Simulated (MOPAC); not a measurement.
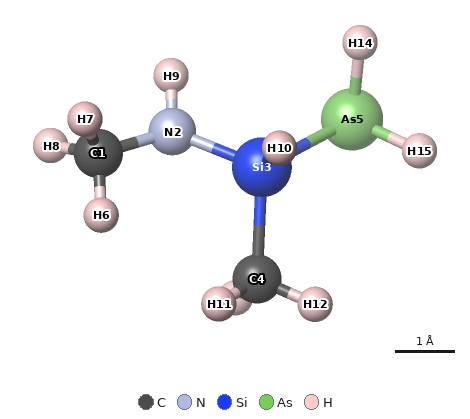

**Figure 1.** The input geometry (ball-and-stick view, seen at a tilt; atoms are numbered from 1 in the order of the input).

Energy and gradient calculation, with input and output: C₂H₁₀AsNSi

System: C₂H₁₀AsNSi, SMILES CN[SiH](C)[AsH2].
Method: PM6-D3H4X, closed shell, dispersion D3H4X, COSMO solvent hexane (MOPAC 23.2.5).

The geometry comes from this level: GFN2-xTB.

### The program's output
```
MOPAC v23.2.5
PM6-D3H4X CALCULATION RESULTS

 *  PM6-D3H4   - CORRECT DISPERSION AND HYDROGEN BOND TERMS USING THE D3H4 METHOD
 *  EPS=1.88   - USE COSMO IMPLICIT SOLVATION MODEL
 *  1SCF       - DO 1 SCF AND THEN STOP
 *  THREADS=1  - MULTI-THREADING NOT USED
 *  AUX        - OUTPUT AUXILIARY INFORMATION
 *  GRADIENTS  - ALL GRADIENTS TO BE PRINTED
PM6-D3H4X EPS=1.88 1SCF GRADIENTS AUX(PRECISION=6) T=10M THREADS=1
 C2H10AsNSi

   ATOM   CHEMICAL          X               Y               Z
  NUMBER   SYMBOL      (ANGSTROMS)     (ANGSTROMS)     (ANGSTROMS)

     1       C         -1.47314000  *   0.88412000  *   1.38715000  *
     2       N         -0.75678000  *   0.96505000  *   0.13779000  *
     3      Si          0.63682000  *   0.01136000  *  -0.22068000  *
     4       C          0.13576000  *  -1.81589000  *  -0.02353000  *
     5      As          1.10413000  *   0.47485000  *  -2.45563000  *
     6       H         -1.48259000  *  -0.15213000  *   1.71357000  *
     7       H         -1.01430000  *   1.48845000  *   2.17761000  *
     8       H         -2.50446000  *   1.21630000  *   1.25344000  *
     9       H         -0.78010000  *   1.90289000  *  -0.23860000  *
    10       H          1.76328000  *   0.23323000  *   0.72476000  *
    11       H         -0.01948000  *  -2.09170000  *   1.01457000  *
    12       H          0.90908000  *  -2.46765000  *  -0.42228000  *
    13       H         -0.78411000  *  -2.02474000  *  -0.56377000  *
    14       H          1.89505000  *   1.70176000  *  -2.09707000  *
    15       H          2.37085000  *  -0.32590000  *  -2.38734000  *

          CARTESIAN COORDINATES

    NO.       ATOM           X           Y           Z

     1         C         -1.4731      0.8841      1.3872
     2         N         -0.7568      0.9651      0.1378
     3        Si          0.6368      0.0114     -0.2207
     4         C          0.1358     -1.8159     -0.0235
     5        As          1.1041      0.4749     -2.4556
     6         H         -1.4826     -0.1521      1.7136
     7         H         -1.0143      1.4885      2.1776
     8         H         -2.5045      1.2163      1.2534
     9         H         -0.7801      1.9029     -0.2386
    10         H          1.7633      0.2332      0.7248
    11         H         -0.0195     -2.0917      1.0146
    12         H          0.9091     -2.4676     -0.4223
    13         H         -0.7841     -2.0247     -0.5638
    14         H          1.8950      1.7018     -2.0971
    15         H          2.3708     -0.3259     -2.3873

           Empirical Formula: C2 H10 N Si As  =    15 atoms

      MOLECULAR POINT GROUP   :   C1

      RHF CALCULATION, NO. OF DOUBLY OCCUPIED LEVELS = 16

 -------------------------------------------------------------------------------
 PM6-D3H4X EPS=1.88 1SCF GRADIENTS AUX(PRECISION=6) T=10M THREADS=1
 C2H10AsNSi

     1SCF WAS SPECIFIED, SO BFGS WAS NOT USED
     SCF FIELD WAS ACHIEVED

                              PM6-D3H4X CALCULATION

          FINAL HEAT OF FORMATION =         -8.68408 KCAL/MOL =     -36.33419 KJ/MOL
          VAN DER WAALS AREA      =        153.51 SQUARE ANGSTROMS

          DIELECTRIC ENERGY       =         -0.08905 EV
          COSMO AREA              =        153.51 SQUARE ANGSTROMS
          COSMO VOLUME            =        150.32 CUBIC ANGSTROMS

          GRADIENT NORM           =         85.11967          =       21.97780 PER ATOM
          IONIZATION POTENTIAL    =          8.627540 EV
          HOMO LUMO ENERGIES (EV) =         -8.628  0.471
          NO. OF FILLED LEVELS    =         16
          MOLECULAR WEIGHT        =        151.1148         POINT GROUP:  C1

          MOLECULAR DIMENSIONS (Angstroms)

            Atom       Atom       Distance
            H    15    H     8     6.27713
            H    14    H    11     4.70847
            H    13    H    10     3.16544

          SCF CALCULATIONS        =          2

          WALL-CLOCK TIME         =      0.031 SECONDS
          COMPUTATION TIME        =      0.030 SECONDS

          LARGEST ATOMIC GRADIENTS

          Atom     Label                     Cartesian Gradients           Cartesian Coordinates       |Gradient|
                                           X          Y          Z        X          Y          Z

             3      Si                  -3.060     34.803      7.061    0.63682    0.01136   -0.22068     35.644
             2       N                 -18.275    -17.499     13.980   -0.75678    0.96505    0.13779     28.907
             6       H                   3.670     25.971    -11.112   -1.48259   -0.15213    1.71357     28.486
             1       C                  13.829      0.582    -20.692   -1.47314    0.88412    1.38715     24.895
             8       H                  21.800     -6.624      3.378   -2.50446    1.21630    1.25344     23.033
            12       H                 -17.798      9.045      8.291    0.90908   -2.46765   -0.42228     21.617
             4       C                  -9.190    -18.744      0.444    0.13576   -1.81589   -0.02353     20.880
             7       H                  -8.799    -12.380    -14.167   -1.01430    1.48845    2.17761     20.770
            11       H                   1.934      0.143    -20.572   -0.01948   -2.09170    1.01457     20.663
            13       H                  17.455     -0.900     10.535   -0.78411   -2.02474   -0.56377     20.408

       FINAL  POINT  AND  DERIVATIVES

   PARAMETER     ATOM    TYPE            VALUE        GRADIENT
      1          1  C    CARTESIAN X    -1.473140     13.829334  KCAL/ANGSTROM
      2          1  C    CARTESIAN Y     0.884120      0.581655  KCAL/ANGSTROM
      3          1  C    CARTESIAN Z     1.387150    -20.691912  KCAL/ANGSTROM
      4          2  N    CARTESIAN X    -0.756780    -18.274629  KCAL/ANGSTROM
      5          2  N    CARTESIAN Y     0.965050    -17.499187  KCAL/ANGSTROM
      6          2  N    CARTESIAN Z     0.137790     13.979744  KCAL/ANGSTROM
      7          3 Si    CARTESIAN X     0.636820     -3.059945  KCAL/ANGSTROM
      8          3 Si    CARTESIAN Y     0.011360     34.803391  KCAL/ANGSTROM
      9          3 Si    CARTESIAN Z    -0.220680      7.060904  KCAL/ANGSTROM
     10          4  C    CARTESIAN X     0.135760     -9.190444  KCAL/ANGSTROM
     11          4  C    CARTESIAN Y    -1.815890    -18.743840  KCAL/ANGSTROM
     12          4  C    CARTESIAN Z    -0.023530      0.443951  KCAL/ANGSTROM
     13          5 As    CARTESIAN X     1.104130     -4.153155  KCAL/ANGSTROM
     14          5 As    CARTESIAN Y     0.474850     -1.144873  KCAL/ANGSTROM
     15          5 As    CARTESIAN Z    -2.455630      5.186954  KCAL/ANGSTROM
     16          6  H    CARTESIAN X    -1.482590      3.669964  KCAL/ANGSTROM
     17          6  H    CARTESIAN Y    -0.152130     25.971163  KCAL/ANGSTROM
     18          6  H    CARTESIAN Z     1.713570    -11.111702  KCAL/ANGSTROM
     19          7  H    CARTESIAN X    -1.014300     -8.799454  KCAL/ANGSTROM
     20          7  H    CARTESIAN Y     1.488450    -12.379609  KCAL/ANGSTROM
     21          7  H    CARTESIAN Z     2.177610    -14.166834  KCAL/ANGSTROM
     22          8  H    CARTESIAN X    -2.504460     21.799855  KCAL/ANGSTROM
     23          8  H    CARTESIAN Y     1.216300     -6.624181  KCAL/ANGSTROM
     24          8  H    CARTESIAN Z     1.253440      3.377576  KCAL/ANGSTROM
     25          9  H    CARTESIAN X    -0.780100      7.208131  KCAL/ANGSTROM
     26          9  H    CARTESIAN Y     1.902890    -11.937491  KCAL/ANGSTROM
     27          9  H    CARTESIAN Z    -0.238600      8.549769  KCAL/ANGSTROM
     28         10  H    CARTESIAN X     1.763280      4.236910  KCAL/ANGSTROM
     29         10  H    CARTESIAN Y     0.233230      0.100210  KCAL/ANGSTROM
     30         10  H    CARTESIAN Z     0.724760      3.311805  KCAL/ANGSTROM
     31         11  H    CARTESIAN X    -0.019480      1.934068  KCAL/ANGSTROM
     32         11  H    CARTESIAN Y    -2.091700      0.142852  KCAL/ANGSTROM
     33         11  H    CARTESIAN Z     1.014570    -20.571939  KCAL/ANGSTROM
     34         12  H    CARTESIAN X     0.909080    -17.797791  KCAL/ANGSTROM
     35         12  H    CARTESIAN Y    -2.467650      9.045189  KCAL/ANGSTROM
     36         12  H    CARTESIAN Z    -0.422280      8.290659  KCAL/ANGSTROM
     37         13  H    CARTESIAN X    -0.784110     17.455346  KCAL/ANGSTROM
     38         13  H    CARTESIAN Y    -2.024740     -0.899875  KCAL/ANGSTROM
     39         13  H    CARTESIAN Z    -0.563770     10.535026  KCAL/ANGSTROM
     40         14  H    CARTESIAN X     1.895050      0.101793  KCAL/ANGSTROM
     41         14  H    CARTESIAN Y     1.701760    -17.379069  KCAL/ANGSTROM
     42         14  H    CARTESIAN Z    -2.097070      1.593381  KCAL/ANGSTROM
     43         15  H    CARTESIAN X     2.370850     -8.959985  KCAL/ANGSTROM
     44         15  H    CARTESIAN Y    -0.325900     15.963663  KCAL/ANGSTROM
     45         15  H    CARTESIAN Z    -2.387340      4.212617  KCAL/ANGSTROM

   ATOM   CHEMICAL          X               Y               Z
  NUMBER   SYMBOL      (ANGSTROMS)     (ANGSTROMS)     (ANGSTROMS)

     1       C         -1.47314000  *   0.88412000  *   1.38715000  *
     2       N         -0.75678000  *   0.96505000  *   0.13779000  *
     3      Si          0.63682000  *   0.01136000  *  -0.22068000  *
     4       C          0.13576000  *  -1.81589000  *  -0.02353000  *
     5      As          1.10413000  *   0.47485000  *  -2.45563000  *
     6       H         -1.48259000  *  -0.15213000  *   1.71357000  *
     7       H         -1.01430000  *   1.48845000  *   2.17761000  *
     8       H         -2.50446000  *   1.21630000  *   1.25344000  *
     9       H         -0.78010000  *   1.90289000  *  -0.23860000  *
    10       H          1.76328000  *   0.23323000  *   0.72476000  *
    11       H         -0.01948000  *  -2.09170000  *   1.01457000  *
    12       H          0.90908000  *  -2.46765000  *  -0.42228000  *
    13       H         -0.78411000  *  -2.02474000  *  -0.56377000  *
    14       H          1.89505000  *   1.70176000  *  -2.09707000  *
    15       H          2.37085000  *  -0.32590000  *  -2.38734000  *

                             CARTESIAN COORDINATES

   1    C       -1.473140000     0.884120000     1.387150000
   2    N       -0.756780000     0.965050000     0.137790000
   3   Si        0.636820000     0.011360000    -0.220680000
   4    C        0.135760000    -1.815890000    -0.023530000
   5   As        1.104130000     0.474850000    -2.455630000
   6    H       -1.482590000    -0.152130000     1.713570000
   7    H       -1.014300000     1.488450000     2.177610000
   8    H       -2.504460000     1.216300000     1.253440000
   9    H       -0.780100000     1.902890000    -0.238600000
  10    H        1.763280000     0.233230000     0.724760000
  11    H       -0.019480000    -2.091700000     1.014570000
  12    H        0.909080000    -2.467650000    -0.422280000
  13    H       -0.784110000    -2.024740000    -0.563770000
  14    H        1.895050000     1.701760000    -2.097070000
  15    H        2.370850000    -0.325900000    -2.387340000

           Empirical Formula: C2 H10 N Si As  =    15 atoms

      MOLECULAR POINT GROUP   :   C1

                  EIGENVALUES
 -31.06762 -24.52201 -23.64343 -18.27556 -17.18624 -15.85443 -14.71985 -14.02221
 -13.55127 -13.12682 -12.06458 -11.86435 -10.98184 -10.13072  -9.16322  -8.62754
   0.47060   0.86097   1.52446   1.81553   1.95853   2.62928   3.19131   3.74844
   4.06914   4.11412   4.91700   5.39608   5.61205   5.73922   6.35534   6.41877
   6.48627   6.99447   7.58262  54.88681  55.01923  55.07708  55.17122  55.26354

              NET ATOMIC CHARGES AND DIPOLE CONTRIBUTIONS

  ATOM NO.   TYPE          CHARGE      No. of ELECS.   s-Pop       p-Pop       d-Pop
    1          C          -0.298438        4.2984     1.07195     3.22648
    2          N          -0.514436        5.5144     1.51454     3.99989
    3         Si           0.230144        3.7699     1.17608     1.73806     0.85572
    4          C          -0.759845        4.7598     1.08207     3.67777
    5         As           0.131855        4.8681     1.72289     3.13720     0.00805
    6          H           0.156309        0.8437     0.84369
    7          H           0.131354        0.8686     0.86865
    8          H           0.142822        0.8572     0.85718
    9          H           0.242202        0.7578     0.75780
   10          H           0.001280        0.9987     0.99872
   11          H           0.179351        0.8206     0.82065
   12          H           0.181517        0.8185     0.81848
   13          H           0.184747        0.8153     0.81525
   14          H          -0.007726        1.0077     1.00773
   15          H          -0.001137        1.0011     1.00114
 DIPOLE           X         Y         Z       TOTAL
 POINT-CHG.     0.518     1.352    -0.699     1.607
 HYBRID        -0.100    -0.265     1.583     1.608
 SUM            0.418     1.087     0.885     1.463

          ATOMIC ORBITAL ELECTRON POPULATIONS

     Atom    s        px        py        pz      x^2-y^2     xz        z^2       yz        xy
    1  C   1.07195   1.09110   1.16827   0.96712
    2  N   1.51454   1.44359   1.28411   1.27220
    3 Si   1.17608   0.52159   0.49017   0.72629   0.24479   0.22586   0.15384   0.09040   0.14083
    4  C   1.08207   1.19102   1.30219   1.18456
    5 As   1.72289   1.06990   0.97299   1.09431   0.00092   0.00055   0.00232   0.00063   0.00364
    6  H   0.84369
    7  H   0.86865
    8  H   0.85718
    9  H   0.75780
   10  H   0.99872
   11  H   0.82065
   12  H   0.81848
   13  H   0.81525
   14  H   1.00773
   15  H   1.00114

 *                    *
 * JOB ENDED NORMALLY *
 *                    *

 TOTAL JOB TIME:             0.04 SECONDS

 == MOPAC DONE ==
```

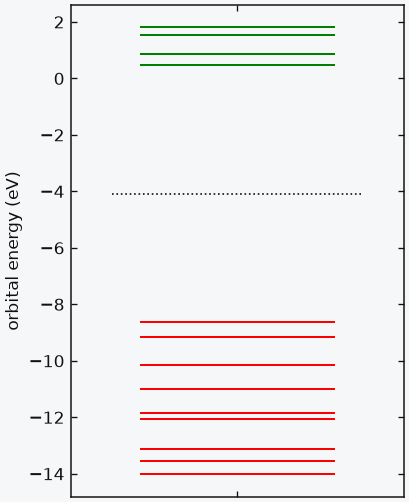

**Figure 2.** Orbital energies near the frontier; the dotted line parts filled from empty levels, and levels within 0.02 eV of each other stand side by side. Highest filled −8.63 eV, lowest empty 0.47 eV, 9.10 eV apart.

This output came from the following input.

### Input (c2h10asnsi.mop)
```
PM6-D3H4X EPS=1.88 1SCF GRADIENTS AUX(PRECISION=6) T=10M THREADS=1
C2H10AsNSi

C     -1.473140     0.884120     1.387150
N     -0.756780     0.965050     0.137790
Si     0.636820     0.011360    -0.220680
C      0.135760    -1.815890    -0.023530
As     1.104130     0.474850    -2.455630
H     -1.482590    -0.152130     1.713570
H     -1.014300     1.488450     2.177610
H     -2.504460     1.216300     1.253440
H     -0.780100     1.902890    -0.238600
H      1.763280     0.233230     0.724760
H     -0.019480    -2.091700     1.014570
H      0.909080    -2.467650    -0.422280
H     -0.784110    -2.024740    -0.563770
H      1.895050     1.701760    -2.097070
H      2.370850    -0.325900    -2.387340
```

Launched with:
```bash
mopac c2h10asnsi.mop
```

### Summary

```csv
quantity,value
outcome,converged
heat of formation,−8.68 kcal/mol
basis functions,40
largest force,1.546 eV/Å
HOMO,−8.63 eV
LUMO,0.47 eV
dipole moment,1.46 D
hardware,"1 thread of Arm Neoverse N1, 98 GiB of memory available, shared host"
peak memory,0.12 GiB
```

### Remarks

MOPAC's energies along a path are heats of formation.
